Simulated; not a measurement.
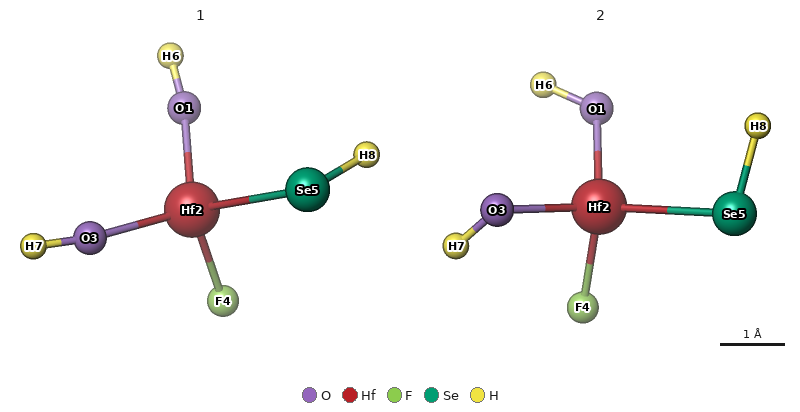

Two geometries of HfH3SeO2F, drawn at one scale. One is the start of a relaxation, the other its converged end. Style: ball-and-stick. Shown at a tilt.

Level of theory: RKS PBE0-D4/def2-TZVP. Settings: force threshold 0.005 eV/Å; at most 150 steps.

Which of the two is the end point?

Structure 1 is the relaxed one. The start comes from GFN2-xTB. The energy falls by 20.8 kcal/mol in 21 accepted moves (24 points after the start). Largest force component: 2.8 eV/Å at the start, 0.0022 eV/Å at the end. The line search rejected the trial steps at points 9, 14, 16 of the run, counted from 0. The atom that moves furthest after the best rigid fit is Se5 (0.80 Å). Largest moves by element: Se 0.80 Å, H 0.79 Å, F 0.69 Å, O 0.46 Å, Hf 0.13 Å. Some distances before and after: Hf2–Se5 2.449 → 2.603 Å, O1–Hf2 1.854 → 1.906 Å, Hf2–O3 1.852 → 1.903 Å, Hf2–F4 1.864 → 1.911 Å. Bond angles that change, for instance: Hf2–O3–H7 111.1° → 168.5°, Hf2–O1–H6 121.0° → 169.0°, O3–Hf2–Se5 119.3° → 105.2°. Among other motions, groups turn about Hf2–Se5 by about 80°.

Timing: the PBE0-D4/def2-TZVP relaxation behind this (8 atoms in its input) took 2.2 min on 4 threads of Intel Xeon Platinum 8259CL. The command was `dft run in.yaml --threads 4 --pin off --events-out ev --progress --plain --max-ram 10444MiB`. The host was shared, so the time is rough. The program was a development build.
